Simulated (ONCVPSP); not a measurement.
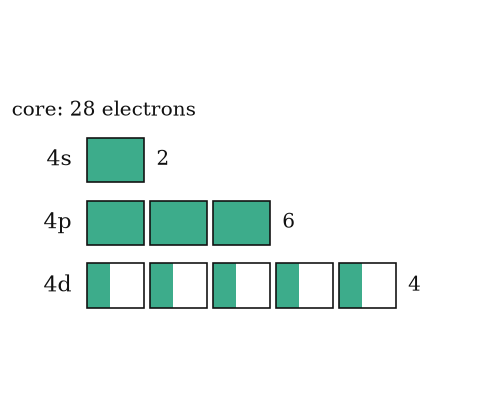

The valence shells of the reference configuration: a box for each of the 2l + 1 orbitals, shaded by the share of the shell that is filled, with the electron count at the right.

# Pseudopotential generation for Nb (part 1 of 2)

- system: niobium (Nb, Z = 41), core [Ar] 3d10, reference valence 4s2 4p6 4d4 (an ion of charge +1), valence charge 13.
- method: ONCV potential, PBE, fully relativistic, made with ONCVPSP 4.0.1

### Input file
```
# ATOM AND REFERENCE CONFIGURATION
# atsym  z   nc   nv     iexc    psfile
  Nb 41.00    6    3        4      upf
#
#   n    l    f
    1    0    2.00
    2    0    2.00
    2    1    6.00
    3    0    2.00
    3    1    6.00
    3    2   10.00
    4    0    2.00
    4    1    6.00
    4    2    4.00
#
# PSEUDOPOTENTIAL AND OPTIMIZATION
# lmax
    3
#
#   l,   rc,      ep,       ncon, nbas, qcut
    0    1.20    0.00    4    8    5.00
    1    1.85    0.00    4    9    8.50
    2    2.75    0.00    4    8    5.70
    3    2.55    0.31    3    7    3.90
#
# LOCAL POTENTIAL
# lloc, lpopt,  rc(5),   dvloc0
    4    2    0.90    0.00
#
# VANDERBILT-KLEINMAN-BYLANDER PROJECTORs
# l, nproj, debl
    0    1    1.00
    1    3    2.70
    2    2    2.80
    3    1    3.10
#
# MODEL CORE CHARGE
# icmod, fcfact, rcfact
    0    0.00    0.00
#
# LOG DERIVATIVE ANALYSIS
# epsh1, epsh2, depsh
   -4.00    5.00    0.02
#
# OUTPUT GRID
# rlmax, drl
    6.00    0.01
#
# TEST CONFIGURATIONS
# ncnf
    4
# nvcnf
#   n    l    f
    4
    4    0    2.00
    4    1    6.00
    4    2    4.00
    5    0    1.00
#
    3
    4    0    2.00
    4    1    6.00
    4    2    3.00
#
    3
    4    0    2.00
    4    1    6.00
    4    2    2.00
#
    3
    4    0    2.00
    4    1    6.00
    4    2    1.00
#
```

Launched with:
```bash
oncvpspr.x < Nb.dat > Nb.out
```

### The program's output (extracts)
```
ONCVPSP  (Optimized Norm-Conservinng Vanderbilt PSeudopotential)
relativistic version 4.0.1

#   n    l    f        energy (Ha)
    1    0    2.00    -6.9112046D+02
    2    0    2.00    -9.6851116D+01
    2    1    6.00    -8.5378565D+01    -8.8898504D+01
    3    0    2.00    -1.6355189D+01
    3    1    6.00    -1.2790986D+01    -1.3361072D+01
    3    2   10.00    -7.3991869D+00    -7.5053034D+00
    4    0    2.00    -2.3806011D+00
    4    1    6.00    -1.4807917D+00    -1.5575537D+00
    4    2    4.00    -3.3964549D-01    -3.4577964D-01

Reference configufation results
  iterations    22
  all-electron total energy (Ha)   -3.81986681D+03

Begin loop to  construct optimized pseudo wave functions
and semi-local pseudopoentials for all angular momenta

Calculating optimized projector #   1

 for l=   0

    Fraction of norm inside rc  0.578156
    Optimizing pswf for qcut=   4.99 a_B^-1,  ecut=  12.44 Ha
    Residual kinetic energy error=  4.29D-02 Ha

    Energy error per electron        Cutoff
         Ha          eV             Ha
         0.01000     0.27211       34.44
         0.00100     0.02721      111.52
         0.00010     0.00272      129.91
         0.00001     0.00027      178.30

   Wellstate for l =  1  n =  6 kap= -2
     eigenvalue =   1.2192
     asymptotic potential =   1.7192
     half-point radius =  3.7894

   Wellstate for l =  1  n =  7 kap= -2
     eigenvalue =   3.9192
     asymptotic potential =   4.4192
     half-point radius =  3.3157

Calculating optimized projector #   1

 for l=   1

    Fraction of norm inside rc  0.870578
    Optimizing pswf for qcut=   8.50 a_B^-1,  ecut=  36.10 Ha
    Residual kinetic energy error=  1.29D-08 Ha

    Energy error per electron        Cutoff
         Ha          eV             Ha
         0.01000     0.27211        8.08
         0.00100     0.02721       17.47
         0.00010     0.00272       23.62
         0.00001     0.00027       27.90

Calculating optimized projector #   2

 for l=   1

    Fraction of norm inside rc  0.090401
    Optimizing pswf for qcut=   8.50 a_B^-1,  ecut=  36.10 Ha
    Residual kinetic energy error=  9.35D-08 Ha

    Energy error per electron        Cutoff
         Ha          eV             Ha
         0.01000     0.27211        7.76
         0.00100     0.02721       17.69
         0.00010     0.00272       24.73
         0.00001     0.00027       29.27

Calculating optimized projector #   3

 for l=   1

    Fraction of norm inside rc  0.107960
    Optimizing pswf for qcut=   8.50 a_B^-1,  ecut=  36.10 Ha
    Residual kinetic energy error=  7.95D-07 Ha

    Energy error per electron        Cutoff
         Ha          eV             Ha
         0.01000     0.27211        9.88
         0.00100     0.02721       23.27
         0.00010     0.00272       28.94
         0.00001     0.00027       32.72

   Wellstate for l =  1  n =  6 kap=  1
     eigenvalue =   1.1424

   Wellstate for l =  1  n =  7 kap=  1
     eigenvalue =   3.9046

Calculating optimized projector #   1

 for l=   1

    Fraction of norm inside rc  0.885186
    Optimizing pswf for qcut=   8.50 a_B^-1,  ecut=  36.10 Ha
    Residual kinetic energy error=  1.18D-08 Ha

    Energy error per electron        Cutoff
         Ha          eV             Ha
         0.01000     0.27211        8.49
         0.00100     0.02721       15.59
         0.00010     0.00272       23.10
         0.00001     0.00027       27.56

Calculating optimized projector #   2

 for l=   1

    Fraction of norm inside rc  0.094839
    Optimizing pswf for qcut=   8.50 a_B^-1,  ecut=  36.10 Ha
    Residual kinetic energy error=  9.72D-08 Ha

    Energy error per electron        Cutoff
         Ha          eV             Ha
         0.01000     0.27211        8.21
         0.00100     0.02721       16.11
         0.00010     0.00272       24.53
         0.00001     0.00027       29.18

Calculating optimized projector #   3

 for l=   1

    Fraction of norm inside rc  0.111386
    Optimizing pswf for qcut=   8.50 a_B^-1,  ecut=  36.10 Ha
    Residual kinetic energy error=  8.55D-07 Ha

    Energy error per electron        Cutoff
         Ha          eV             Ha
         0.01000     0.27211        9.95
         0.00100     0.02721       22.94
         0.00010     0.00272       28.91
         0.00001     0.00027       32.76

   Wellstate for l =  2  n =  7 kap= -3
     eigenvalue =   2.4604
     asymptotic potential =   2.9604
     half-point radius =  4.6407

Calculating optimized projector #   1

 for l=   2

    Fraction of norm inside rc  0.796808
    Optimizing pswf for qcut=   5.70 a_B^-1,  ecut=  16.22 Ha
    Residual kinetic energy error=  5.36D-07 Ha

    Energy error per electron        Cutoff
         Ha          eV             Ha
         0.01000     0.27211        8.75
         0.00100     0.02721       11.13
         0.00010     0.00272       13.00
         0.00001     0.00027       14.44

Calculating optimized projector #   2

 for l=   2

    Fraction of norm inside rc  0.192367
    Optimizing pswf for qcut=   5.70 a_B^-1,  ecut=  16.22 Ha
    Residual kinetic energy error=  3.25D-05 Ha

    Energy error per electron        Cutoff
         Ha          eV             Ha
         0.01000     0.27211       11.29
         0.00100     0.02721       13.54
         0.00010     0.00272       15.65
         0.00001     0.00027       25.60

   Wellstate for l =  2  n =  7 kap=  2
     eigenvalue =   2.4542

Calculating optimized projector #   1

 for l=   2

    Fraction of norm inside rc  0.804053
    Optimizing pswf for qcut=   5.70 a_B^-1,  ecut=  16.22 Ha
    Residual kinetic energy error=  5.69D-07 Ha

    Energy error per electron        Cutoff
         Ha          eV             Ha
         0.01000     0.27211        8.81
         0.00100     0.02721       11.18
         0.00010     0.00272       13.03
         0.00001     0.00027       14.48

Calculating optimized projector #   2

 for l=   2

    Fraction of norm inside rc  0.192772
    Optimizing pswf for qcut=   5.70 a_B^-1,  ecut=  16.22 Ha
    Residual kinetic energy error=  3.47D-05 Ha

    Energy error per electron        Cutoff
         Ha          eV             Ha
         0.01000     0.27211       11.34
         0.00100     0.02721       13.58
         0.00010     0.00272       15.73
         0.00001     0.00027       26.26

   Wellstate for l =  3  n =  4 kap= -4
     eigenvalue =   0.3100
     asymptotic potential =   0.8100
     half-point radius =  4.8486

Calculating optimized projector #   1

 for l=   3

    Fraction of norm inside rc  0.185418
    Optimizing pswf for qcut=   3.91 a_B^-1,  ecut=   7.63 Ha
    Residual kinetic energy error=  8.29D-04 Ha

    Energy error per electron        Cutoff
         Ha          eV             Ha
         0.01000     0.27211        4.93
         0.00100     0.02721        7.48
         0.00010     0.00272       28.98
         0.00001     0.00027       47.90

   Wellstate for l =  3  n =  4 kap=  3
     eigenvalue =   0.3100

Calculating optimized projector #   1

 for l=   3

    Fraction of norm inside rc  0.185512
    Optimizing pswf for qcut=   3.91 a_B^-1,  ecut=   7.63 Ha
    Residual kinetic energy error=  8.31D-04 Ha

    Energy error per electron        Cutoff
         Ha          eV             Ha
         0.01000     0.27211        4.93
         0.00100     0.02721        7.48
         0.00010     0.00272       28.99
         0.00001     0.00027       47.94

Construct Vanderbilt / Kleinmman-Bylander projectors

B matrix Hermiticity error, ll=  1  kap= -2
   1   2   -2.4522D-04
   1   3    4.2319D-04
   2   3    1.4370D-04

  Orthonormal projector coefficients  9.7015E+00  2.6835E+00  2.5762E-01

B matrix Hermiticity error, ll=  1  kap=  1
   1   2   -2.5687D-04
   1   3    4.4250D-04
   2   3    1.4865D-04

  Orthonormal projector coefficients  9.3774E+00  2.6652E+00  2.6060E-01

B matrix Hermiticity error, ll=  2  kap= -3
   1   2    1.1180D-04

  Orthonormal projector coefficients  4.5026E+00 -6.8893E-01

B matrix Hermiticity error, ll=  2  kap=  2
   1   2    1.1393D-04

  Orthonormal projector coefficients  4.5736E+00 -6.8850E-01

 Orthonormal scalar projector coefficients, l =  1
  9.5920E+00  2.6784E+00  2.5896E-01  1.1076E-04  1.0950E-05  3.3807E-06

 Orthonormal spin-orbit projector coefficients, l =  1
  2.8798E-01 -9.4197E-02  3.1855E-02  1.7178E-03 -8.3099E-04 -1.7692E-04

 Orthonormal scalar projector coefficients, l =  2
  4.5308E+00 -6.8858E-01  5.0573E-05 -3.6268E-06

 Orthonormal spin-orbit projector coefficients, l =  2
 -4.6371E-02  1.3042E-02  4.8361E-03 -8.6956E-05

 Orthonormal scalar projector coefficients, l =  3
 -4.3871E+00 -7.3932E-07

 Orthonormal spin-orbit projector coefficients, l =  3
 -3.9912E-03  2.7089E-04

Pseudoatom total energy  -56.232464

Diagnostic tests using Vanderbilt-Kleinman-Bylander pseudopotentials
  relativistic with J = L +/- 1/2 projectors

   l  kap   rcore       rmatch      e in        delta e    norm test   slope test

   0  -1   1.2008952   1.2373569  -2.3806011  -0.0000324   0.9999955   1.0000324

   1  -2   1.8584791   1.9149066  -1.4807917  -0.0000014   1.0001127   1.0001239
   1   1   1.8584791   1.9149066  -1.5575537   0.0000010   1.0001201   1.0001213
   1  -2   1.8584791   1.9149066   1.2192083   0.0000351   1.0002279   1.0002279
   1   1   1.8584791   1.9149066   1.2046088   0.0000380   1.0002231   1.0002231
   1  -2   1.8584791   1.9149066   3.9192083   0.0000697   1.0003422   1.0003422
   1   1   1.8584791   1.9149066   3.9026756   0.0000646   1.0003456   1.0003456

   2  -3   2.7581915   2.8419361  -0.3396455  -0.0000008   1.0000202   1.0000289
   2   2   2.7581915   2.8419361  -0.3457796   0.0000000   1.0000234   1.0000205
   2  -3   2.7581915   2.8419361   2.4603545   0.0000006   1.0000527   1.0000527
   2   2   2.7581915   2.8419361   2.4569446   0.0000006   1.0000523   1.0000523

   3  -4   2.5518237   2.6293026   0.3100000  -0.0001946   1.0000725   1.0000725
   3   3   2.5518237   2.6293026   0.3099610  -0.0001933   1.0000731   1.0000731

Diagnostic tests using Vanderbilt-Kleinman-Bylander pseudopotentials
  relativistic with scalar and spin-orbit non-local projectors

   l  kap   rcore       rmatch      e in        delta e    norm test   slope test

   0  -1   1.2008952   1.2373569  -2.3806011  -0.0000324   0.9999955   1.0000324

   1  -2   1.8584791   1.9149066  -1.4807917  -0.0000076   1.0001108   1.0001180
   1   1   1.8584791   1.9149066  -1.5575537  -0.0000075   1.0001173   1.0001134
   1  -2   1.8584791   1.9149066   1.2192083   0.0000300   1.0002305   1.0002305
   1   1   1.8584791   1.9149066   1.2046088   0.0000294   1.0002270   1.0002270
   1  -2   1.8584791   1.9149066   3.9192083   0.0000537   1.0003434   1.0003434
   1   1   1.8584791   1.9149066   3.9026756   0.0000406   1.0003471   1.0003471

   2  -3   2.7581915   2.8419361  -0.3396455  -0.0000120   1.0000420   1.0000106
   2   2   2.7581915   2.8419361  -0.3457796  -0.0000114   1.0000459   1.0000034
   2  -3   2.7581915   2.8419361   2.4603545  -0.0000130   1.0000483   1.0000483
   2   2   2.7581915   2.8419361   2.4569446  -0.0000127   1.0000478   1.0000478

   3  -4   2.5518237   2.6293026   0.3100000  -0.0001944   1.0000724   1.0000724
   3   3   2.5518237   2.6293026   0.3099610  -0.0001932   1.0000730   1.0000730

Ghost test for J = L + 1/2

 Testing for bound ghosts
   n   l    E NL Schr. Eq   E Basis Diag.   E Cutoff

   1   0       -2.380634       -2.379932    130.08

   2   1       -1.480793       -1.480783    145.11

   3   2       -0.339646       -0.339481     45.34

   4   3       -0.035489        0.104769     32.72

 Testing for highly-localized positive-energy ghosts
       l    <radius>/rc     E Basis Diag.   E Cutoff

       0        0.868807        0.995739    130.08  WARNING - GHOST(+)

Ghost test for J = L - 1/2

 Testing for bound ghosts
   n   l    E NL Schr. Eq   E Basis Diag.   E Cutoff

   1   0       -2.380634       -2.379932    130.08

   2   1       -1.557553       -1.557546    145.11

   3   2       -0.345780       -0.345630     45.34

   4   3       -0.035489        0.104763     32.72

 Testing for highly-localized positive-energy ghosts
       l    <radius>/rc     E Basis Diag.   E Cutoff

       0        0.868807        0.995739    130.08  WARNING - GHOST(+)

Test configuration 0

   n   l kap    f        eae           eps        diff
   1   0  -1  2.0000 -691.12046425
   2   0  -1  2.0000  -96.85111580
   2   1  -2  4.0000  -85.37856456
   2   1   1  2.0000  -88.89850389
   3   0  -1  2.0000  -16.35518874
   3   1  -2  4.0000  -12.79098647
   3   1   1  2.0000  -13.36107176
   3   2  -3  6.0000   -7.39918692
   3   2   2  4.0000   -7.50530340
   4   0  -1  2.0000   -2.38060114   -2.38063359   -3.24E-05
   4   1  -2  4.0000   -1.48079170   -1.48079309   -1.40E-06
   4   1   1  2.0000   -1.55755370   -1.55755270    1.00E-06
   4   2  -3  2.4000   -0.33964549   -0.33964632   -8.33E-07
   4   2   2  1.6000   -0.34577964   -0.34577960    3.81E-08

    Total energies and differences
      AE_ref= -3.81986681E+03  AE_tst= -3.81986681E+03  dif=  0.00E+00
      PS_ref= -5.62324641E+01  PS_tst= -5.62324641E+01  dif= -1.99E-13
      PSP excitation error=  1.99E-13

Test configuration 1
```

(Continued in part 2.) Outcome of the run: generated, with a spurious state above the valence levels.

The ONCVPSP run behind this took 15 s of wall time on one thread (processor not recorded).
